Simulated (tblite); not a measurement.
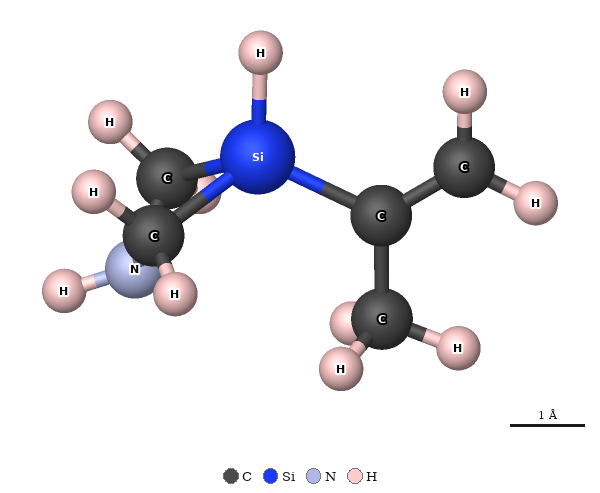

Figure 1. The structure as given in the input (ball-and-stick view, seen at a tilt). Bond lengths as drawn: C–C 1.34 to 1.49 Å, C–H 1.09 to 1.11 Å, C–N 1.47 Å, C–Si 1.86 to 1.89 Å, H–N 1.02 Å and H–Si 1.51 Å.

## Geometry relaxation of C5H11NSi

System: C5H11NSi.
Method: GFN2-xTB geometry optimisation, gas phase (tblite 0.8.0).

Input file
```
{"job": {"xc": "GFN2-xTB", "basis": "xTB", "kind": "relax"}, "charge": 0, "multiplicity": 1}
C     -2.365300    -1.147900     0.589200
C     -1.357100    -0.398600     0.115500
C     -1.558000     0.655800    -0.916600
Si     0.385600    -0.619400     0.719600
C      1.761800    -0.560300    -0.564600
N      1.804100     0.899600    -0.385300
C      1.401300     0.947700     1.026900
H     -3.381500    -0.996000     0.229800
H     -2.236500    -1.920300     1.345400
H     -2.624000     0.723000    -1.214300
H     -1.283000     1.645600    -0.545300
H     -0.993800     0.441300    -1.824400
H      0.536700    -1.688900     1.770600
H      1.485400    -0.878900    -1.580600
H      2.670200    -1.072900    -0.261200
H      2.697200     1.349000    -0.588800
H      0.829100     1.834900     1.314500
H      2.219100     0.792700     1.740900
```

The first line tells a small driver script what to run in tblite; the rest is the geometry in Å.

Command:
```bash
OMP_NUM_THREADS=1 python <driver script> task.json out
```

Output
```
step      E/eV     max force
  0    -567.95332    1.686
  1    -568.02510    0.699
  2    -568.04925    0.455
  3    -568.06562    0.434
  4    -568.09066    0.340
  5    -568.09918    0.201
  6    -568.10401    0.154
  7    -568.10667    0.114
  8    -568.10841    0.126
  9    -568.10953    0.091
 10    -568.11042    0.074
 11    -568.11129    0.077
 12    -568.11228    0.080
 13    -568.11335    0.082
 14    -568.11447    0.079
 15    -568.11554    0.072
 16    -568.11646    0.067
 17    -568.11713    0.063
 18    -568.11765    0.058
 19    -568.11815    0.055
 20    -568.11875    0.065
 21    -568.11946    0.060
 22    -568.12020    0.059
 23    -568.12086    0.056
 24    -568.12143    0.048
 25    -568.12198    0.063
 26    -568.12252    0.053
 27    -568.12297    0.053
 28    -568.12334    0.046
 29    -568.12366    0.043
 30    -568.12397    0.036
 31    -568.12424    0.036
 32    -568.12443    0.033
 33    -568.12456    0.026
 34    -568.12468    0.024
 35    -568.12480    0.027
 36    -568.12489    0.023
 37    -568.12494    0.016
 38    -568.12498    0.014
 39    -568.12502    0.019
 40    -568.12508    0.018
 41    -568.12514    0.018
 42    -568.12521    0.020
 43    -568.12532    0.022
 44    -568.12548    0.029
 45    -568.12566    0.034
 46    -568.12582    0.032
 47    -568.12592    0.022
 48    -568.12602    0.027
 49    -568.12614    0.028
 50    -568.12629    0.035
 51    -568.12643    0.036
 52    -568.12651    0.027
 53    -568.12658    0.023
 54    -568.12666    0.027
 55    -568.12674    0.023
 56    -568.12680    0.017
 57    -568.12684    0.017
 58    -568.12686    0.016
 59    -568.12689    0.014
 60    -568.12691    0.017
 61    -568.12694    0.012
 62    -568.12696    0.016
 63    -568.12698    0.009
 64    -568.12699    0.006
 65    -568.12700    0.005
 66    -568.12700    0.004
 67    -568.12700    0.004
 68    -568.12700    0.003
 69    -568.12700    0.002
```

Trajectory as extended XYZ (Å, eV, eV/Å), 6 of the 12 frames kept, from step=0 to step=69
```
18
Properties=species:S:1:pos:R:3:forces:R:3 step=0 energy=-567.95332
C    -2.3653   -1.1479    0.5892    0.3010   0.4120  -0.2630
C    -1.3571   -0.3986    0.1155   -0.8160  -0.5790   0.3630
C    -1.5580    0.6558   -0.9166   -1.0230   0.2970  -0.4220
Si    0.3856   -0.6194    0.7196    0.1910  -1.1160   1.2490
C     1.7618   -0.5603   -0.5646   -0.1620   0.0310  -0.9580
N     1.8041    0.8996   -0.3853    0.0780  -0.1960   0.3360
C     1.4013    0.9477    1.0269   -0.3150   0.4500   0.1820
H    -3.3815   -0.9960    0.2298    0.2320  -0.0960   0.1150
H    -2.2365   -1.9203    1.3454    0.0590   0.3480  -0.3270
H    -2.6240    0.7230   -1.2143    0.4130  -0.1070   0.1620
H    -1.2830    1.6456   -0.5453    0.2100  -0.2180  -0.0380
H    -0.9938    0.4413   -1.8244    0.1490   0.0650   0.1910
H     0.5367   -1.6889    1.7706   -0.1640   0.3560  -0.3870
H     1.4854   -0.8789   -1.5806    0.3810   0.2910   0.0740
H     2.6702   -1.0729   -0.2612    0.2220  -0.1080  -0.0360
H     2.6972    1.3490   -0.5888   -0.1470  -0.1750   0.0230
H     0.8291    1.8349    1.3145    0.3990   0.1900  -0.1980
H     2.2191    0.7927    1.7409   -0.0110   0.1530  -0.0650
18
Properties=species:S:1:pos:R:3:forces:R:3 step=12 energy=-568.11228
C    -2.3737   -1.1389    0.5832    0.0020   0.0030   0.0070
C    -1.3646   -0.4087    0.1265    0.0130   0.0270  -0.0120
C    -1.5734    0.6508   -0.9139   -0.0660  -0.0100  -0.0010
Si    0.3897   -0.6648    0.7681    0.0030   0.0300  -0.0740
C     1.7476   -0.5698   -0.5863    0.0000  -0.0140  -0.0530
N     1.7943    0.8732   -0.3570    0.0400   0.0030  -0.0100
C     1.3774    0.9559    1.0416    0.0140   0.0660   0.0000
H    -3.3859   -1.0041    0.2308    0.0110  -0.0140   0.0070
H    -2.2291   -1.9010    1.3305   -0.0210   0.0060  -0.0110
H    -2.6215    0.7102   -1.2039   -0.0040  -0.0070   0.0020
H    -1.2615    1.6233   -0.5358    0.0470  -0.0570  -0.0040
H    -0.9783    0.4364   -1.8003    0.0310   0.0100   0.0620
H     0.4947   -1.7157    1.7806   -0.0140  -0.0500   0.0420
H     1.5352   -0.8053   -1.6304   -0.0290   0.0070   0.0340
H     2.6730   -1.0899   -0.3030   -0.0210  -0.0110  -0.0220
H     2.6822    1.3149   -0.5704    0.0420   0.0030   0.0150
H     0.8802    1.9017    1.2573   -0.0370  -0.0040  -0.0050
H     2.2050    0.8383    1.7537   -0.0120   0.0130   0.0230
18
Properties=species:S:1:pos:R:3:forces:R:3 step=25 energy=-568.12198
C    -2.3818   -1.1484    0.5916    0.0200  -0.0030   0.0080
C    -1.3710   -0.4191    0.1388    0.0110  -0.0090  -0.0040
C    -1.5659    0.6391   -0.9003    0.0030   0.0210  -0.0210
Si    0.3929   -0.6571    0.7599    0.0140  -0.0090   0.0420
C     1.7398   -0.5597   -0.6064    0.0050   0.0170   0.0130
N     1.8481    0.8775   -0.3499   -0.0150   0.0260  -0.0100
C     1.3691    0.9777    1.0298   -0.0130  -0.0300   0.0020
H    -3.3927   -1.0166    0.2353    0.0090   0.0040   0.0030
H    -2.2389   -1.9090    1.3392   -0.0160  -0.0260   0.0190
H    -2.6059    0.7155   -1.2059   -0.0620  -0.0100  -0.0020
H    -1.2381    1.6008   -0.5135    0.0140   0.0370  -0.0090
H    -0.9559    0.4176   -1.7727    0.0210   0.0130  -0.0270
H     0.4805   -1.7175    1.7702    0.0370   0.0170  -0.0040
H     1.4863   -0.7638   -1.6473   -0.0150   0.0220  -0.0220
H     2.6532   -1.1192   -0.3706   -0.0070  -0.0350   0.0230
H     2.7671    1.2741   -0.5129    0.0090  -0.0100   0.0040
H     0.8382    1.9150    1.2057    0.0080  -0.0060  -0.0320
H     2.1661    0.8995    1.7803   -0.0230  -0.0190   0.0150
18
Properties=species:S:1:pos:R:3:forces:R:3 step=43 energy=-568.12532
C    -2.3780   -1.1510    0.5946   -0.0100  -0.0050   0.0050
C    -1.3708   -0.4201    0.1365    0.0050  -0.0070   0.0150
C    -1.5745    0.6388   -0.9027   -0.0050  -0.0050   0.0030
Si    0.3934   -0.6528    0.7557    0.0140   0.0080   0.0050
C     1.7350   -0.5570   -0.6143    0.0080   0.0070  -0.0130
N     1.8860    0.8725   -0.3367    0.0010   0.0190   0.0030
C     1.3632    0.9829    1.0261   -0.0130   0.0000   0.0160
H    -3.3893   -1.0181    0.2415   -0.0200   0.0020  -0.0070
H    -2.2375   -1.9129    1.3417    0.0130  -0.0080   0.0090
H    -2.6188    0.7067   -1.2007   -0.0060   0.0010  -0.0060
H    -1.2497    1.6035   -0.5182   -0.0020   0.0070  -0.0120
H    -0.9662    0.4202   -1.7780   -0.0070   0.0140  -0.0110
H     0.5243   -1.7020    1.7710   -0.0110  -0.0120   0.0070
H     1.4659   -0.7286   -1.6577   -0.0030  -0.0030  -0.0130
H     2.6308   -1.1520   -0.3997    0.0080  -0.0040   0.0170
H     2.8232    1.2364   -0.4640    0.0210  -0.0050  -0.0010
H     0.8242    1.9213    1.1680    0.0030   0.0060  -0.0070
H     2.1298    0.9186    1.8082    0.0050  -0.0130  -0.0110
18
Properties=species:S:1:pos:R:3:forces:R:3 step=56 energy=-568.12680
C    -2.3761   -1.1545    0.5985   -0.0010   0.0000   0.0050
C    -1.3788   -0.4156    0.1305   -0.0060  -0.0020  -0.0060
C    -1.6087    0.6373   -0.9098   -0.0020   0.0030   0.0000
Si    0.3910   -0.6371    0.7392   -0.0020   0.0110   0.0020
C     1.7489   -0.5514   -0.6163    0.0090   0.0060  -0.0080
N     1.9303    0.8731   -0.3265    0.0070  -0.0080   0.0110
C     1.3759    0.9872    1.0247    0.0060   0.0080  -0.0010
H    -3.3916   -1.0291    0.2529    0.0000  -0.0090   0.0060
H    -2.2224   -1.9139    1.3460    0.0050  -0.0010   0.0020
H    -2.6585    0.6874   -1.1927    0.0060   0.0100  -0.0120
H    -1.2945    1.6091   -0.5338    0.0000   0.0010  -0.0010
H    -1.0104    0.4271   -1.7944   -0.0040  -0.0010   0.0030
H     0.5097   -1.6871    1.7565    0.0020  -0.0090   0.0030
H     1.4893   -0.7089   -1.6645    0.0000  -0.0040  -0.0040
H     2.6291   -1.1669   -0.3937   -0.0040  -0.0050   0.0000
H     2.8833    1.2063   -0.4223   -0.0120  -0.0030  -0.0010
H     0.8493    1.9343    1.1549    0.0010  -0.0010   0.0010
H     2.1255    0.9091    1.8219   -0.0060   0.0010   0.0000
18
Properties=species:S:1:pos:R:3:forces:R:3 step=69 energy=-568.12700
C    -2.3752   -1.1564    0.6010    0.0010   0.0010   0.0000
C    -1.3829   -0.4137    0.1286    0.0010  -0.0010   0.0010
C    -1.6148    0.6387   -0.9119    0.0000   0.0000   0.0000
Si    0.3884   -0.6321    0.7354    0.0020   0.0000   0.0000
C     1.7500   -0.5505   -0.6173    0.0000  -0.0010   0.0000
N     1.9406    0.8715   -0.3225   -0.0020   0.0010  -0.0010
C     1.3774    0.9891    1.0244    0.0000   0.0000   0.0010
H    -3.3931   -1.0387    0.2600   -0.0010   0.0000   0.0000
H    -2.2135   -1.9140    1.3488    0.0010   0.0000   0.0000
H    -2.6640    0.6900   -1.1968    0.0000   0.0000   0.0000
H    -1.3005    1.6106   -0.5364    0.0000   0.0010  -0.0010
H    -1.0163    0.4276   -1.7961    0.0000   0.0010   0.0000
H     0.5085   -1.6852    1.7503   -0.0010   0.0000   0.0000
H     1.4923   -0.7033   -1.6668    0.0000   0.0000   0.0010
H     2.6247   -1.1737   -0.3941    0.0000   0.0000  -0.0010
H     2.8959    1.1985   -0.4124    0.0000  -0.0010   0.0000
H     0.8532    1.9382    1.1497    0.0000  -0.0010   0.0000
H     2.1205    0.9097    1.8274    0.0000   0.0000   0.0000
```

Key numbers

```json
{"quantity": "outcome", "value": "converged"}
{"quantity": "total energy", "value": "−568.1270 eV"}
{"quantity": "hardware", "value": "1 CPU thread, shared host"}
{"quantity": "peak memory", "value": "0.18 GiB"}
```

The GFN2-xTB geometry optimisation behind this (18 atoms in its input) took 0.5 s (wall time) on one thread of Intel Xeon Platinum 8375C. The machine was shared, so the time is rough.
